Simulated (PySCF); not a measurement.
## Run report: C$_{4}$H$_{3}$ClN$_{2}$, NMR shielding calculation

System: C$_{4}$H$_{3}$ClN$_{2}$ (2-chloropyrazine), SMILES Clc1cnccn1.
Method: GIAO B3LYP/pcSseg-1 NMR shielding, non-relativistic, gas phase (PySCF 2.14.0).

The geometry comes from this level: GFN2-xTB, MD frame at 2850 fs, 200 K. Figures and captions count atoms from 1; the log counts them from 0 in places.

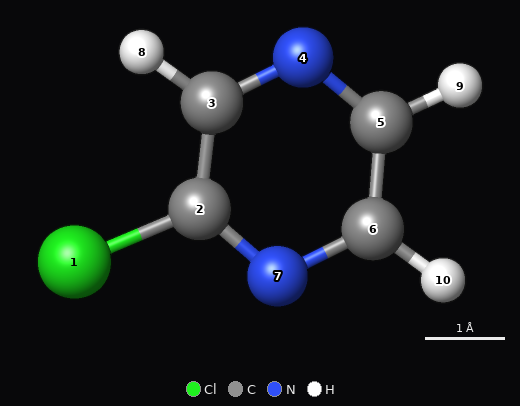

Figure 1. The input geometry (ball-and-stick view, seen on its broad side; atoms are numbered from 1 in the order of the input). Bond lengths as drawn: C–C 1.37 Å, C–Cl 1.75 Å, C–H 1.11 to 1.12 Å and C–N 1.31 to 1.37 Å.

Input:
```
{"job": {"kind": "nmr", "xc": "B3LYP", "basis": "pcSseg-1", "pop": false}, "charge": 0, "multiplicity": 1}
Cl    -1.582492    -1.686189     0.990416
C     -0.948127    -0.321099     0.106514
C     -0.345478     0.694112     0.810994
N      0.136150     1.751923     0.215281
C     -0.005604     1.762057    -1.105212
C     -0.404728     0.667412    -1.823469
N     -0.896786    -0.445863    -1.200612
H     -0.321259     0.650289     1.926671
H      0.360833     2.677763    -1.638947
H     -0.324117     0.645233    -2.931550
```

The first line tells a small driver script what to run in PySCF; the rest is the geometry in Å.

Machine: 1 CPU thread, shared host.

Launched with:
```bash
OMP_NUM_THREADS=1 python <driver script> task.json out
```

Output:
```
coarse grid: 9952 points
cycle   1  E = -723.7990842618  dE =  1.277e+00  |g| = 3.683e-01  |ddm| = 3.188e+00
cycle   2  E = -723.7562753153  dE =  4.281e-02  |g| = 5.883e-01  |ddm| = 9.586e-01
cycle   3  E = -723.8302154468  dE = -7.394e-02  |g| = 7.986e-02  |ddm| = 5.584e-01
cycle   4  E = -723.8312985422  dE = -1.083e-03  |g| = 4.881e-02  |ddm| = 1.231e-01
cycle   5  E = -723.8318580929  dE = -5.596e-04  |g| = 1.358e-02  |ddm| = 4.912e-02
cycle   6  E = -723.8318941218  dE = -3.603e-05  |g| = 4.437e-03  |ddm| = 1.388e-02
cycle   7  E = -723.8318976263  dE = -3.505e-06  |g| = 1.996e-03  |ddm| = 5.622e-03
final grid: 94680 points
cycle   8  E = -723.8780207594  dE = -1.528e-05  |g| = 5.334e-03  |ddm| = 1.930e-02
cycle   9  E = -723.8780028696  dE =  1.789e-05  |g| = 9.977e-03  |ddm| = 1.432e-02
cycle  10  E = -723.8780275572  dE = -2.469e-05  |g| = 1.304e-03  |ddm| = 9.795e-03
cycle  11  E = -723.8780279521  dE = -3.949e-07  |g| = 2.714e-04  |ddm| = 1.345e-03
cycle  12  E = -723.8780279652  dE = -1.316e-08  |g| = 1.225e-04  |ddm| = 3.118e-04
cycle  13  E = -723.8780279685  dE = -3.317e-09  |g| = 2.947e-05  |ddm| = 1.170e-04
cycle  14  E = -723.8780279687  dE = -1.933e-10  |g| = 1.359e-05  |ddm| = 4.221e-05
```

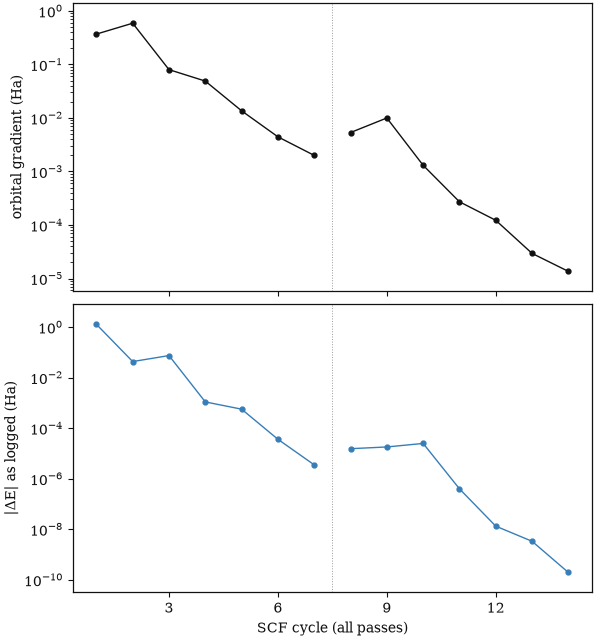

Figure 2. Convergence of the self-consistent field: orbital gradient and size of the energy change against the SCF cycle. The dotted line marks the change from a coarse to the final integration grid. The first 7 cycles use a coarse grid, the final grid takes over at cycle 8, and the field converges after 14 cycles in all.

```
converged SCF energy = -723.8780279687

GIAO shielding tensors (ppm)
atom      isotropic    diamagn.    paramagn.     s11        s22        s33       span
  0 Cl     624.244    1146.854    -522.610    425.091    454.050    993.592    568.500
  1 C       16.265     255.088    -238.823    -82.518     46.358     84.955    167.473
  2 C       31.069     252.098    -221.029    -64.137     36.119    121.226    185.363
  3 N     -117.666     328.616    -446.282   -446.758   -195.965    289.725    736.483
  4 C       32.306     253.435    -221.129    -74.629     31.706    139.842    214.471
  5 C       26.742     253.584    -226.842    -79.909     28.744    131.392    211.301
  6 N     -117.818     328.172    -445.989   -416.117   -195.041    257.705    673.823
  7 H       22.790      29.501      -6.711     18.010     22.238     28.121     10.110
  8 H       22.956      27.943      -4.986     19.553     23.377     25.940      6.387
  9 H       22.955      28.690      -5.735     19.783     23.006     26.075      6.292
```

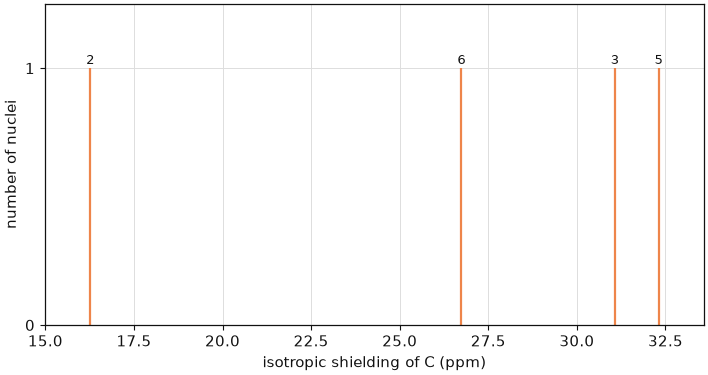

Figure 3. Isotropic shieldings of the carbon nuclei in this fixed geometry, labelled by atom number; shielding grows to the right, so chemical shift grows to the left. The least shielded is C2 (16.3 ppm), the most shielded C5 (32.3 ppm).

Key numbers:

```tsv
quantity	value
outcome	converged
total energy	−723.878028 hartree
HOMO	−7.76 eV
LUMO	−2.21 eV
dipole moment	1.64 D
isotropic shielding, Cl	624.2 ppm
isotropic shielding, C	16.3 to 32.3 ppm
isotropic shielding, N	−117.8 to −117.7 ppm
isotropic shielding, H	22.8 to 23.0 ppm
wall time	11 s
peak memory	0.78 GiB
```

Hardware used: one thread of Arm Neoverse V1. The machine was shared with other jobs.
